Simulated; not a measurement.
# Mg3GePd: single-point calculation

Mg3GePd (Amm2, 5 atoms in the cell), computed with DFT, PBE, plane waves, PAW, no spin polarisation.

The structure was made by swapping elements on the sites of another compound; it need not be a known phase. Figures and captions count atoms from 1; the log counts them from 0 in places.

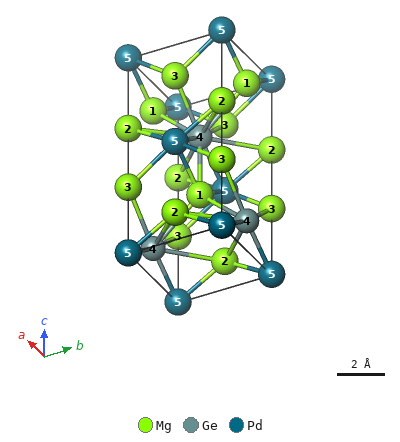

**Figure 1.** The structure as given in the input (ball-and-stick view of the cell 2 times as large as that of the calculation, set on its symmetry axes, seen at an oblique angle; atoms are numbered from 1 in the order of the input). An atom can appear more than once, as a periodic image.

**Input file**
```yaml
crystal:
  lattice:
    - [4.4145103923, 0.0, 0.0]
    - [0.0, 2.2722788356, 4.9379854178]
    - [0.0, -2.2722788356, 4.9379854178]
  atoms:
    - { symbol: Mg, position: [0.5, 0.8581273281, 0.8581273281] }
    - { symbol: Mg, position: [0.0, 0.642346061, 0.642346061] }
    - { symbol: Mg, position: [0.0, 0.3416277915, 0.3416277915] }
    - { symbol: Ge, position: [0.5, 0.15298141, 0.15298141] }
    - { symbol: Pd, position: [0.0, 0.0047398811, 0.0047398811] }
basis:
  ecutwfc: 420
kpoints:
  mp_grid: { grid: [10, 10, 10] }
hamiltonian:
  xc: pbe
scf:
  occupations: { method: gaussian, width: 0.1 }
  algorithm: density_mixing
output:
  forces: true
  eigenvalues: true
  stress: true
```

Run on 1 thread of Arm Neoverse V1, 24 GiB of memory available, shared host.

Launched with:
```bash
dft run input.yaml --threads 1 --pin off --max-ram 2560MiB --backend cpu --events-out ev --progress --plain --runs-dir out
```

**Output**
```
Engine: dft, aarch64-unknown-linux-gnu
Pseudopotentials: kind: paw
Pseudopotential: Mg, paw, valence charge 10, recommended cutoff 420 eV (normal), Mg.paw
Pseudopotential: Ge, paw, valence charge 14, recommended cutoff 420 eV (normal), Ge.paw
Pseudopotential: Pd, paw, valence charge 18, recommended cutoff 420 eV (normal), Pd.paw
Functional definition: PBE
  parameter kappa = 0.804
  parameter beta = 0.06672455060314922
  exchange = pbe_x(kappa = kappa, mu = beta*pi^2/3)
  correlation = pbe_c(beta = beta)
Crystal: 5 atoms, lattice volume = 99.066 Å³
Basis set: ecut = 420 eV, 1937 PW (Γ), exchange–correlation on 60×80×80 points (8 copies of the dense FFT grid, shifted against one another)
Bands: 38, of which v1, the nominal top of the filled ones, is band 31 counted from 1 (30 counted from 0)
Symmetry: 4 space group operations
Space group: Amm2 (ITA 38), of the structure as read, at distance tolerance 4.6e-5 Å
k-points: 186 of 1000 (time reversal used)
Non-local potential: Mg, projectors of the file, l = 0: 3, l = 1: 2, l = 2: 1
Non-local potential: Ge, projectors of the file, l = 0: 2, l = 1: 2, l = 2: 3, l = 3: 1
Non-local potential: Pd, projectors of the file, l = 0: 2, l = 1: 2, l = 2: 2, l = 3: 1
PAW form: soft (Blöchl's): semilocal exchange-correlation on the pseudo side does not see the compensation charge
PAW one-centre angular grid: Mg, 110 points (default); XC on 64 Gauss nodes
PAW one-centre angular grid: Ge, 590 points (default); XC on 64 Gauss nodes
PAW one-centre angular grid: Pd, 590 points (default); XC on 64 Gauss nodes
Initial density: superposition of atomic densities (neutral atoms: chi_scale 0, normalization atom), corrected by the library's trained network
Initial wavefunctions: pseudopotential atomic-orbital guess
Functional: x = pbe(κ = 0.804, μ = 0.2195149727645171), c = pbe(β = 0.06672455060314922)
SCF iter   1: F=—  HF=-17041.038336 eV  |F-HF|=—  |Δ(HF+E_count)|=         —  Δρ=1.95e-3  dr2=6.26e-3  ethr=1.77e-3  ⟨swp⟩=6.3  Hψ=27134  notcnv=0  defer=13
preconditioner: auto → LDOS  [metal: Δε(μ)=0.017 eV  Ē_g=7.161 eV  σ=0.100 eV  W_gap=0.10  n_scr=24 (ndim 8)  ℏωp=16.7 eV  f_vac=0.016  D(μ)=1.95/eV (n_scr^D=8)  β→1.0]
SCF iter   2: F=—  HF=-17041.037971 eV  |F-HF|=—  |Δ(HF+E_count)|=   3.66e-4  Δρ=9.87e-4  dr2=1.31e-3  ethr=1.01e-5  ⟨swp⟩=2.0  Hψ=11369  notcnv=0  defer=24
SCF iter   3: F=—  HF=-17041.037821 eV  |F-HF|=—  |Δ(HF+E_count)|=   1.50e-4  Δρ=6.35e-4  dr2=4.96e-4  ethr=2.12e-6  ⟨swp⟩=2.0  Hψ=11721  notcnv=0  defer=24
SCF iter   4: F=—  HF=-17041.037712 eV  |F-HF|=—  |Δ(HF+E_count)|=   1.10e-4  Δρ=2.19e-4  dr2=7.38e-5  ethr=8.00e-7  ⟨swp⟩=2.0  Hψ=7972  notcnv=0  defer=24
SCF iter   5: F=—  HF=-17041.037760 eV  |F-HF|=—  |Δ(HF+E_count)|=   4.88e-5  Δρ=7.91e-5  dr2=7.39e-6  ethr=1.19e-7  ⟨swp⟩=2.0  Hψ=8640  notcnv=0  defer=24
SCF iter   6: F=-17041.037759 eV  HF=-17041.037759 eV  |F-HF|=4.12e-8  |Δ(HF+E_count)|=   1.56e-6  Δρ=9.89e-6  dr2=9.38e-8  ethr=1.61e-10  ⟨swp⟩=8.1  Hψ=34600  notcnv=0
SCF 1 converged in 6 iterations: F = -17041.037759 eV  dr2 = 9.38e-8
  greatest PAW one-centre occupation: 1.000 electrons in one spin orbital (limit 2), on the Mg atom at site 0 (counted from 0), in its partial waves of l = 0
SCF converged after 6 iterations
Free energy (F): -17041.037759 eV
Harris-Foulkes:  -17041.037759 eV  (|F-HF|=4.12e-8)
Internal energy: -17041.027957 eV  (E = F + TS)
E sigma→0 (E₀):  -17041.032858 eV
Entropy (-TS):   -0.009802 eV (-1.960 meV/atom)
Fermi energy:    8.813342 eV
--- Per-component energies (eV) ---
  E_band       = -1455.485039
  E_kinetic    = 852.842161
  E_local      = -9828.432950  (includes V_loc(G=0)·N_el)
  E_nonlocal   = 919.890302
  E_hartree    = 3857.347661
  E_xc         = -331.632394
  E_vxc        = -389.039126  (∫ρ·V_xc dr)
  E_paw        = -6646.587146  (= ΣΔE_a)
  E_vpaw       = -725.434128  (= ΣTr[D̂ρ^β])
  E_aug_tail   = 0.000513  (compensation charges beyond the density's cutoff)
  E_ewald      = -5864.456104
  E_smearing   = -0.009802  (= −TS)
  E_closure    = 0.000000  (closes the sum)
  Σ components = -17041.037759   (vs F -17041.037759, Δ=0.00e0)
--- Forces (eV/Å), atoms counted from 1 ---
  atom   1  Mg     0.00000000     0.00000000     0.00292662
  atom   2  Mg    -0.00000000     0.00000000    -0.00186858
  atom   3  Mg     0.00000000     0.00000000     0.00078086
  atom   4  Ge     0.00000000     0.00000000    -0.00137615
  atom   5  Pd    -0.00000000     0.00000000    -0.00100834
  max |Σ_I F_I| component: 5.46e-4 eV/Å
--- Stress (GPa, compression-positive) ---
        0.006368      -0.000000       0.000000
       -0.000000      -0.008388      -0.000000
        0.000000      -0.000000       0.006876
  P = ⅓ Tr σ = 0.0016 GPa (0.016 kbar)
--- Band table (eV; the first three rows and the last of 186) ---
  k-point 0: bands = ["-75.8099", "-67.0812", "-66.9380", "-66.7365", "-41.5554", "-41.5534", "-41.5372", "-33.8488", "-33.8422", "-33.8193", "-33.7067", "-33.6955", "-33.6747", "-33.5110", "-33.4925", "-33.4688", "-15.3396", "-15.3281", "-15.3257", "-15.3187", "-15.3106", "-0.5995", "4.3114", "5.0375", "5.2142", "5.3140", "5.9486", "6.1873", "7.4529", "7.7192", "8.5377", "9.8699", "10.4573", "10.9213", "12.1862", "14.4227", "14.7410", "15.1441"]
  k-point 1: bands = ["-75.8099", "-67.0812", "-66.9380", "-66.7365", "-41.5554", "-41.5534", "-41.5372", "-33.8488", "-33.8421", "-33.8193", "-33.7067", "-33.6955", "-33.6747", "-33.5110", "-33.4925", "-33.4689", "-15.3395", "-15.3281", "-15.3257", "-15.3187", "-15.3106", "-0.5443", "4.2941", "5.0443", "5.2081", "5.2680", "5.9290", "6.0805", "7.5283", "7.8066", "8.2318", "9.7652", "10.2544", "11.3971", "12.8504", "14.0513", "14.5592", "14.7370"]
  k-point 2: bands = ["-75.8099", "-67.0812", "-66.9380", "-66.7365", "-41.5553", "-41.5534", "-41.5373", "-33.8488", "-33.8418", "-33.8195", "-33.7066", "-33.6956", "-33.6747", "-33.5112", "-33.4925", "-33.4689", "-15.3392", "-15.3282", "-15.3258", "-15.3187", "-15.3106", "-0.3893", "4.2232", "4.9393", "5.1933", "5.2658", "5.8729", "5.8820", "7.3917", "7.9793", "8.0475", "9.2636", "10.5752", "12.4282", "13.3939", "13.4745", "14.2055", "14.2375"]
  k-point 185: bands = ["-75.8099", "-67.0812", "-66.9380", "-66.7365", "-41.5553", "-41.5537", "-41.5373", "-33.8490", "-33.8407", "-33.8194", "-33.7068", "-33.6971", "-33.6741", "-33.5114", "-33.4921", "-33.4696", "-15.3388", "-15.3281", "-15.3260", "-15.3202", "-15.3092", "0.4689", "4.0125", "4.7037", "4.9014", "5.5291", "5.6493", "5.6552", "5.9182", "6.1391", "9.2006", "9.9934", "10.4428", "11.9539", "13.6151", "14.9018", "15.7178", "15.7448"]
```

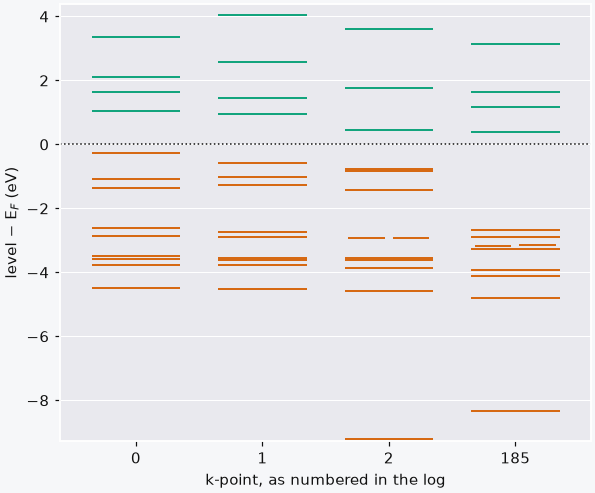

**Figure 2.** Kohn–Sham levels near the Fermi level (dotted) at the few k-points that the log prints; levels within 0.02 eV of each other stand side by side. The system is metallic on the full mesh.

**Key numbers**

| quantity | value |
| --- | --- |
| outcome | converged |
| space group (tolerance 0.01 Å) | Amm2 (38) |
| electrons treated | 62 |
| free energy | −17041.0378 eV |
| Fermi energy | 8.813 eV |
| gap on the k-point mesh | none (metallic) |
| pressure | 0.00 GPa |
| largest force (length of the vector) | 0.003 eV/Å |
| wall time | 55 s |
| peak memory | 0.69 GiB |

Settings chosen away from the usual ones: scf.algorithm set to density_mixing.
